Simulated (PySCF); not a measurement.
C₇H₁₀N (doublet)

```xyz
18

C     2.9005   -0.0940   -0.6395
N     1.6636   -0.0894   -0.8251
C     0.7618   -0.1805    0.2796
C    -0.3448   -1.2277   -0.0333
C    -1.6600   -0.6978    0.5631
C    -1.4587    0.7997    0.6721
C    -0.9670    1.5593   -0.5590
C    -0.0248    1.0789    0.4612
H     3.5505   -0.0065   -1.4976
H     3.3808   -0.1821    0.3428
H     1.2801   -0.4287    1.2245
H    -0.4166   -1.3001   -1.1183
H    -0.0783   -2.2073    0.3598
H    -2.5160   -0.9584   -0.0619
H    -1.8286   -1.1128    1.5589
H    -2.0711    1.3435    1.3764
H    -0.9673    1.0988   -1.5383
H    -1.2129    2.6113   -0.5769
```

Geometry: GFN2-xTB.

All numbers below come from UKS B3LYP, pcH-1 on C H N, non-relativistic, mean-field spin-orbit, GIAO in PySCF 2.14.0, density-fitted response routines.

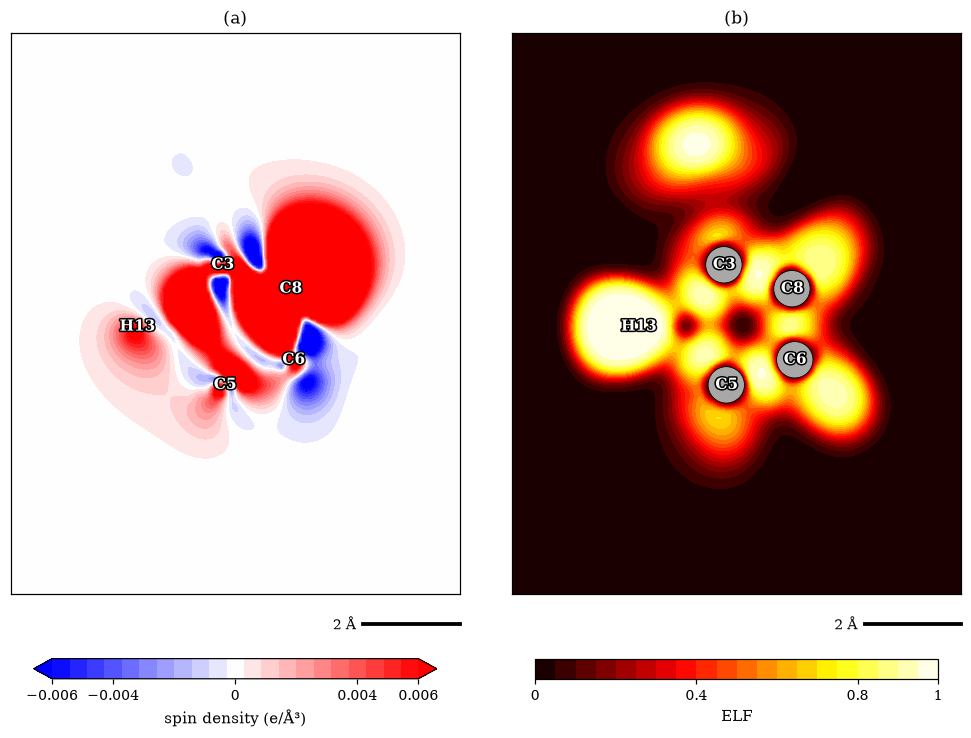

Figure 1. (a) spin density (α minus β); (b) ELF on the plane of atoms C3, C8 and C6. Grey discs cover the atomic cores in the ELF map.

What do the fields say about this system?

Answer.
- The plane passes through C and H nuclei.
- C–C (1.50 Å): the ELF peaks at about 0.95 between the atoms, as expected for a covalent bond.
- C–C (1.51 Å): the ELF peaks at about 0.95 between the atoms (localised, covalent bonding).
- The unpaired spin (1 electron) lies mostly on C8 (about 0.7) and C7 (about 0.1), in electrons by Hirshfeld's partition.

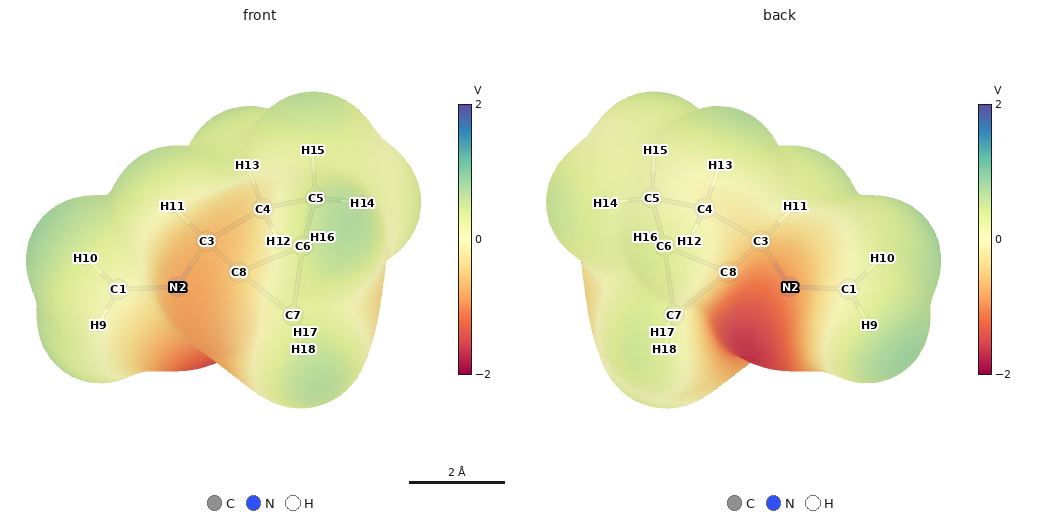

Figure 2. The electrostatic potential painted on the density surface at 0.002 e/bohr³, seen from the front and from behind; the colour scale runs from red (negative) to blue (positive).

Where is the surface potential most negative and most positive?

Answer. The most negative region (about −1.7 V) lies over N2, the most positive (about +0.8 V) over H9 and H10. N2 is a likely acceptor of a hydrogen bond.

The PySCF run behind this (18 atoms in its input) took 93 s on one thread of Arm Neoverse V1, with a peak memory of 1 GiB. The host was shared with other jobs.
